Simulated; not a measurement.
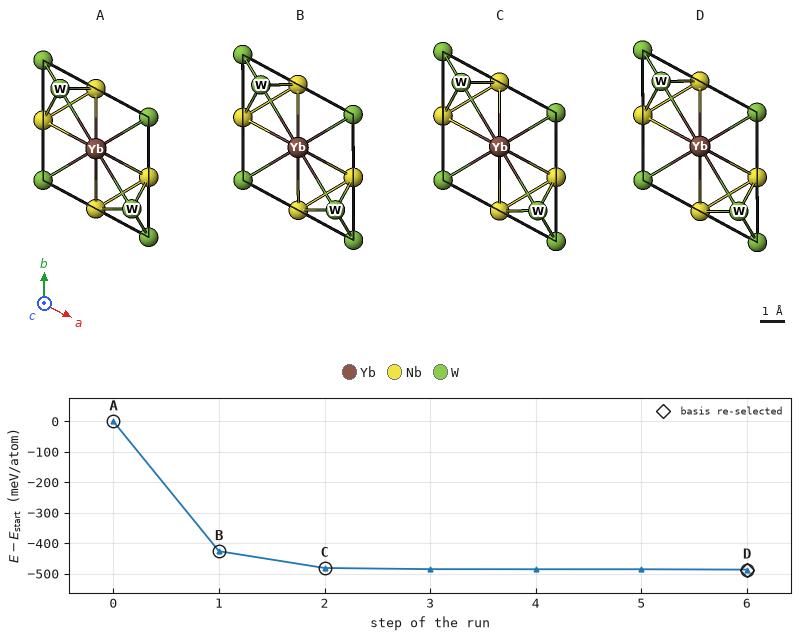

Frames of a relaxation of a crystal of YbNb$_{2}$W$_{3}$ (a generated structure, set up in Cmmm) (coarse preliminary run), marked on the history of the run. Style: ball-and-stick. Shown: the cell of the calculation, along the c axis.

These are results of DFT PBE, scalar-relativistic, plane waves, PAW, not measurements.

Input file:
```yaml
crystal:
  lattice:
    - [2.65359628, -4.4462732, 0.0]
    - [2.65359628, 4.4462732, 0.0]
    - [0.0, 0.0, 4.16742539]
  atoms:
    - { symbol: Yb, position: [0.5, 0.5, 0.0] }
    - { symbol: Nb, position: [0.0, 0.5, 0.5] }
    - { symbol: Nb, position: [0.5, 0.0, 0.5] }
    - { symbol: W, position: [0.1601293, 0.8398707, 0.0] }
    - { symbol: W, position: [0.8398707, 0.1601293, 0.0] }
    - { symbol: W, position: [0.0, 0.0, 0.5] }
basis:
  ecutwfc: 420
kpoints:
  mp_grid: { grid: [4, 4, 4] }
hamiltonian:
  xc: pbe
scf:
  occupations: { method: gaussian, width: 0.1 }
  lower_state_search: "off"
output:
  forces: true
  stress: true
  eigenvalues: true
relax:
  adjacent_minimum: "off"
  f_tol: 0.04
  max_steps: 70
  cell: { stress_tol: 0.4 }
```

Command:
```bash
dft run input.yaml --threads 1 --pin off --max-ram 2560MiB --backend cpu --events-out ev --progress --plain --runs-dir out
```

> What happens along the run?

Over 5 accepted moves (6 points after the start) the energy falls by 486 meV per atom. The largest force component goes from 1.2 to 0.0021 eV/Å. Pressure: 49.04 GPa at the start and 0.03 GPa at the end. The SCF was repeated once at an unchanged geometry on a basis and grid sized afresh for the cell, which shifted the energy by 1.2 meV per atom at most. The largest moves relative to the cell, 0.020 Å, are those of W4 and W5. W5 goes along [−1 1 0]. Nb and Yb stay in place. The drawn cell changes as follows: a = b 5.178 → 5.615 Å (+8.4 %), c 4.167 → 4.372 Å (+4.9 %), γ 118.3° → 118.8°; the volume changes by +22.8 %. Among the contacts that change: W4–W5 2.848 → 3.136 Å, Yb1–W4 3.012 → 3.261 Å, Yb1–Nb2 3.323 → 3.558 Å, W4–W5 (another image) 3.098 → 3.325 Å. The space group stays Cmmm (No. 65). Energy changes below include the shifts from bases selected anew. From step 0 to 1: W atoms move most (0.03 Å), volume +14.0 %, energy −426 meV per atom. From step 1 to 2: volume +5.8 %, energy −55.1 meV per atom. From step 2 to 6: volume +1.9 %, energy −5.4 meV per atom.

Limits of the set-up: the k-point mesh may be coarse for a cell with partly filled bands; 4f states are treated without a Hubbard U.

Cost: the PBE cell relaxation behind this (6 atoms in its input) took 37 s of wall time on one thread of AMD EPYC 9R14 (Zen 4), with a peak memory of 0.55 GiB. The host was shared with other jobs. The program was a development build.
